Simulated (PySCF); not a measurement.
# CH₃F₄Si: a failed or faulty run and its cure

System: CH₃F₄Si, charge −1, SMILES C[Si-](F)(F)(F)F.
Method of run 1: GIAO PBE0/pcSseg-1 NMR shielding, non-relativistic, gas phase (PySCF 2.14.0).

The run did not end well. The geometry comes from this level: B3LYP-D3(BJ)/def2-SVP. Text and figures count atoms from 1; the logs count them from 0 in places.

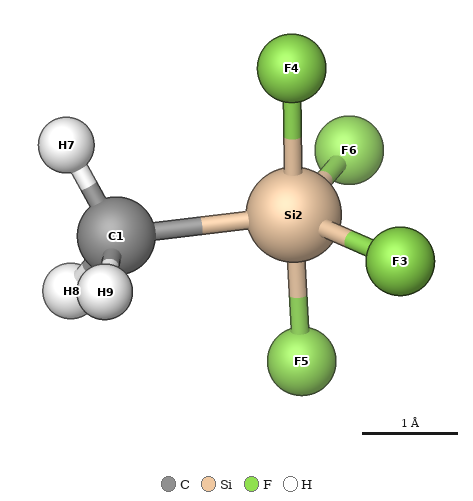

**Figure 1.** The structure (ball-and-stick view, seen at a tilt; atoms are numbered from 1 in the order of the input). Bond lengths as drawn: C–H 1.10 to 1.11 Å, C–Si 1.91 Å and F–Si 1.66 to 1.70 Å.

The input, run 1:
```
{"job": {"kind": "nmr", "xc": "PBE0", "basis": "pcSseg-1", "scf": {"max_cycle": 2}, "pop": false}, "charge": -1, "multiplicity": 1}
C      1.122623     0.030076    -0.140895
Si    -0.765702    -0.032819     0.108953
F     -1.796928     0.775521    -0.920488
F     -0.722526     1.345678     1.107875
F     -0.870639    -1.402197    -0.900686
F     -1.458417    -0.901390     1.347946
H      1.639716     0.590608     0.653379
H      1.556369    -0.978284    -0.236919
H      1.320254     0.551578    -1.096303
```

The first line tells a small driver script what to run in PySCF; the rest is the geometry in Å.

Command:
```bash
OMP_NUM_THREADS=1 python <driver script> task.json out
```

Hardware: 1 CPU thread, shared host.

Output (run 1):
```
final grid: 85672 points
cycle   1  E = -728.3071970076  dE =  2.271e-01  |g| = 1.075e+00  |ddm| = 2.591e+00
cycle   2  E = -728.1862398159  dE =  1.210e-01  |g| = 1.467e+00  |ddm| = 1.490e+00
SCF not converged, last energy = -728.1862398159
```

> What went wrong, and how is the input to be mended?

Some settings of this run were drawn to be unusual or wrong. The run did not converge. At least one of its steps failed, so the values that rest on that step are not results.

A run of the same system that converges differs from this input as follows (lines with − go, lines with + come):
```diff
-"scf": {"max_cycle": 2}
```

Output (run 2):
```
coarse grid: 8920 points
cycle   1  E = -728.2519145988  dE =  2.276e-01  |g| = 1.076e+00  |ddm| = 2.593e+00
cycle   2  E = -728.1313989713  dE =  1.205e-01  |g| = 1.465e+00  |ddm| = 1.493e+00
cycle   3  E = -728.4352909785  dE = -3.039e-01  |g| = 6.666e-02  |ddm| = 8.296e-01
cycle   4  E = -728.4361825833  dE = -8.916e-04  |g| = 3.115e-02  |ddm| = 6.953e-02
cycle   5  E = -728.4363923698  dE = -2.098e-04  |g| = 4.938e-03  |ddm| = 2.354e-02
cycle   6  E = -728.4363966890  dE = -4.319e-06  |g| = 2.053e-03  |ddm| = 4.937e-03
final grid: 85672 points
cycle   7  E = -728.4908141046  dE = -2.104e-05  |g| = 5.310e-03  |ddm| = 1.136e-02
cycle   8  E = -728.4908100026  dE =  4.102e-06  |g| = 7.284e-03  |ddm| = 7.350e-03
cycle   9  E = -728.4908193626  dE = -9.360e-06  |g| = 5.536e-04  |ddm| = 4.190e-03
cycle  10  E = -728.4908194084  dE = -4.588e-08  |g| = 1.515e-04  |ddm| = 4.021e-04
cycle  11  E = -728.4908194129  dE = -4.491e-09  |g| = 2.321e-05  |ddm| = 1.125e-04
cycle  12  E = -728.4908194130  dE = -5.684e-11  |g| = 1.151e-05  |ddm| = 1.795e-05
converged SCF energy = -728.4908194130

GIAO shielding tensors (ppm)
atom      isotropic    diamagn.    paramagn.     s11        s22        s33       span
  0 C      182.553     254.884     -72.331    162.175    189.884    195.600     33.426
  1 Si     452.705     870.553    -417.848    365.753    492.742    499.620    133.868
  2 F      320.297     472.678    -152.381    278.519    283.775    398.596    120.078
  3 F      280.847     476.643    -195.796    224.516    240.157    377.868    153.352
  4 F      285.501     476.800    -191.299    227.407    248.765    380.331    152.924
  5 F      320.300     472.477    -152.177    278.798    285.849    396.255    117.457
  6 H       31.902      31.853       0.049     27.116     30.356     38.233     11.117
  7 H       31.783      31.794      -0.010     27.281     30.257     37.812     10.531
  8 H       31.462      31.538      -0.077     28.388     29.633     36.364      7.976
```

The two runs side by side:

| quantity | run 1 | run 2 |
| --- | --- | --- |
| outcome | not converged | converged |
| total energy (hartree) | – | −728.490819 |
| HOMO (eV) | – | −3.64 |
| LUMO (eV) | – | 5.95 |
| shielding of C1 (ppm) | – | 182.6 |
| shielding of Si2 (ppm) | – | 452.7 |
| shielding of F3 (ppm) | – | 320.3 |
| shielding of F4 (ppm) | – | 280.8 |
| shielding of F5 (ppm) | – | 285.5 |
| shielding of F6 (ppm) | – | 320.3 |
| shielding of H7 (ppm) | – | 31.9 |
| SCF iterations | – | 12 |
| basis functions | – | 124 |
| wall time (shared host) | 1.6 s | 7.1 s |

Hardware for the timed runs behind this: one thread of Intel Xeon Platinum 8488C. The machines were shared with other jobs.
